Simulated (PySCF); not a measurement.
**NMR shielding calculation of C₅H₁₀NPSi**

The run: NMR shielding calculation of C₅H₁₀NPSi. Method and program: GIAO PBE0/pcSseg-1 NMR shielding, non-relativistic, gas phase (PySCF 2.14.0).

The geometry comes from this level: GFN2-xTB, NEB image 2 of 0 to 8. It belongs to a series of runs on one base structure; here: NEB image 2 of 0 to 8. Figures and captions count atoms from 1; the log counts them from 0 in places.

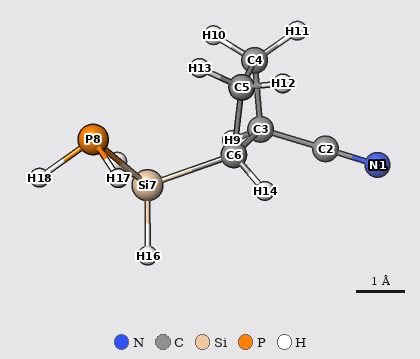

Fig. 1: The structure as given in the input (ball-and-stick view, seen at a tilt; atoms are numbered from 1 in the order of the input). Bond lengths as drawn: C–C 1.43 to 1.55 Å, C–H 1.09 Å, C–N 1.14 Å, C–Si 1.91 Å, H–P 1.38 Å, H–Si 1.47 Å and P–Si 2.24 Å.

### Results in brief

```csv
quantity,value
outcome,converged
total energy,−881.492296 hartree
HOMO,−7.77 eV
LUMO,−0.04 eV
dipole moment,3.57 D
"isotropic shielding, N",−33.4 ppm
"isotropic shielding, C",58.4 to 166.6 ppm
"isotropic shielding, Si",379.3 ppm
"isotropic shielding, P",633.3 ppm
"isotropic shielding, H",26.8 to 30.8 ppm
hardware,"1 CPU thread, shared host"
wall time,79 s
peak memory,0.94 GiB
```

### Input
```
{"job": {"kind": "nmr", "xc": "PBE0", "basis": "pcSseg-1", "pop": false}, "charge": 0, "multiplicity": 1}
N     -2.434100     2.958500    -0.001500
C     -1.919100     1.963800    -0.237200
C     -1.248300     0.725200    -0.503000
C     -1.785900    -0.456300     0.331000
C     -0.557100    -0.362700     1.241600
C      0.104700     0.605800     0.245500
Si     1.508400    -0.147600    -0.804800
P      2.453600    -1.769700     0.415300
H     -1.215600     0.566600    -1.583100
H     -1.822600    -1.378700    -0.245500
H     -2.750200    -0.291300     0.807800
H     -0.770800     0.096600     2.205600
H     -0.027900    -1.302000     1.411700
H      0.424600     1.547300     0.697100
H      0.943600    -0.816300    -1.984400
H      2.400000     0.925300    -1.262400
H      3.152700    -0.920000     1.254500
H      3.535400    -1.938300    -0.426500
```

The first line tells a small driver script what to run in PySCF; the rest is the geometry in Å.

Launch command:
```bash
OMP_NUM_THREADS=1 python <driver script> task.json out
```

### Output
```
coarse grid: 15944 points
cycle   1  E = -881.3898945487  dE =  9.405e-01  |g| = 4.578e-01  |ddm| = 3.925e+00
cycle   2  E = -881.2745624950  dE =  1.153e-01  |g| = 8.711e-01  |ddm| = 1.174e+00
cycle   3  E = -881.4394383440  dE = -1.649e-01  |g| = 1.356e-01  |ddm| = 7.540e-01
cycle   4  E = -881.4432610964  dE = -3.823e-03  |g| = 5.155e-02  |ddm| = 1.503e-01
cycle   5  E = -881.4438698426  dE = -6.087e-04  |g| = 1.009e-02  |ddm| = 5.535e-02
cycle   6  E = -881.4438934058  dE = -2.356e-05  |g| = 2.686e-03  |ddm| = 1.312e-02
cycle   7  E = -881.4438951297  dE = -1.724e-06  |g| = 7.041e-04  |ddm| = 4.059e-03
final grid: 144608 points
cycle   8  E = -881.4922814054  dE = -3.595e-05  |g| = 7.547e-03  |ddm| = 3.388e-02
cycle   9  E = -881.4922716644  dE =  9.741e-06  |g| = 9.812e-03  |ddm| = 1.635e-02
cycle  10  E = -881.4922957499  dE = -2.409e-05  |g| = 1.304e-03  |ddm| = 9.574e-03
cycle  11  E = -881.4922960548  dE = -3.050e-07  |g| = 5.812e-04  |ddm| = 1.403e-03
cycle  12  E = -881.4922961229  dE = -6.809e-08  |g| = 1.153e-04  |ddm| = 4.281e-04
cycle  13  E = -881.4922961259  dE = -3.001e-09  |g| = 3.088e-05  |ddm| = 1.316e-04
cycle  14  E = -881.4922961262  dE = -2.171e-10  |g| = 7.920e-06  |ddm| = 3.603e-05
```

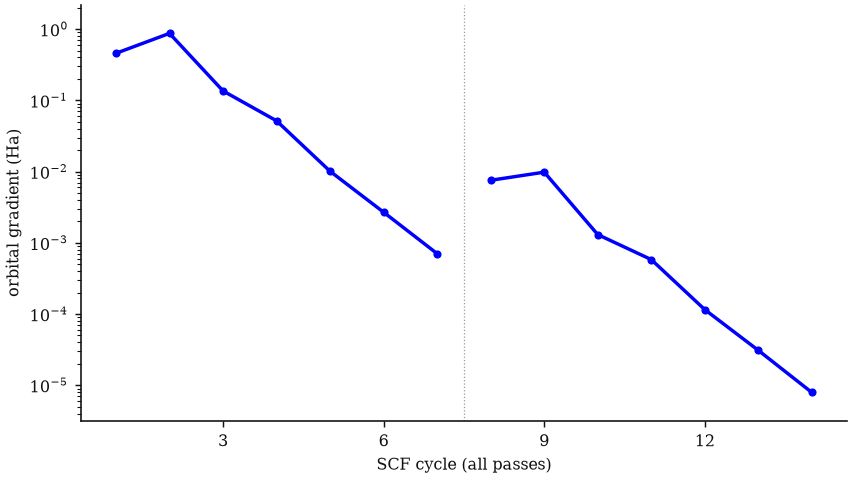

Fig. 2: Convergence of the self-consistent field: orbital gradient against the SCF cycle. The dotted line marks the change from a coarse to the final integration grid. The first 7 cycles use a coarse grid, the final grid takes over at cycle 8, and the field converges after 14 cycles in all.

```
converged SCF energy = -881.4922961262

GIAO shielding tensors (ppm)
atom      isotropic    diamagn.    paramagn.     s11        s22        s33       span
  0 N      -33.423     340.358    -373.782   -193.555   -178.554    271.839    465.394
  1 C       58.358     259.563    -201.205    -64.242    -56.778    296.094    360.336
  2 C      161.584     249.742     -88.158    148.320    161.651    174.782     26.462
  3 C      162.267     249.503     -87.236    144.870    160.879    181.051     36.181
  4 C      165.287     248.683     -83.395    151.888    161.276    182.697     30.809
  5 C      166.557     251.531     -84.974    149.528    163.883    186.259     36.731
  6 Si     379.258     880.607    -501.348    321.743    374.056    441.975    120.232
  7 P      633.276     967.421    -334.144    562.642    614.988    722.199    159.557
  8 H       29.127      29.837      -0.710     23.918     29.640     33.823      9.905
  9 H       29.137      30.212      -1.074     25.839     27.534     34.038      8.199
 10 H       29.437      29.681      -0.244     25.740     26.871     35.701      9.961
 11 H       29.085      30.870      -1.785     25.772     27.148     34.335      8.563
 12 H       29.211      30.913      -1.702     23.444     29.355     34.833     11.389
 13 H       29.622      32.843      -3.221     25.447     29.146     34.272      8.825
 14 H       27.361      29.771      -2.410     23.823     26.526     31.734      7.911
 15 H       26.836      29.610      -2.774     22.624     25.467     32.417      9.793
 16 H       30.834      29.984       0.850     25.089     28.005     39.408     14.319
 17 H       30.708      28.786       1.922     25.305     26.750     40.070     14.765
```

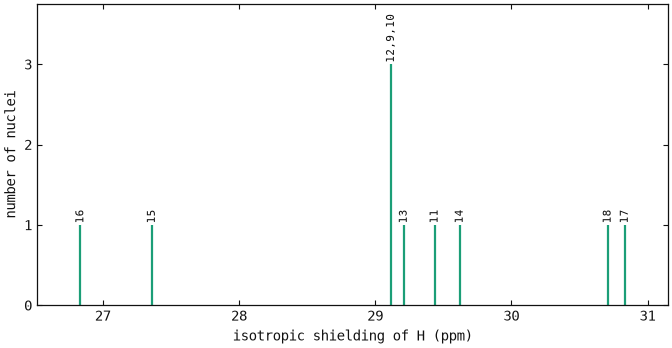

Fig. 3: Isotropic shieldings of the hydrogen nuclei in this fixed geometry, labelled by atom number; shielding grows to the right, so chemical shift grows to the left. The least shielded is H16 (26.8 ppm), the most shielded H17 (30.8 ppm).

Hardware: one thread of Intel Xeon at 2.5 GHz. The machine was shared with other jobs.
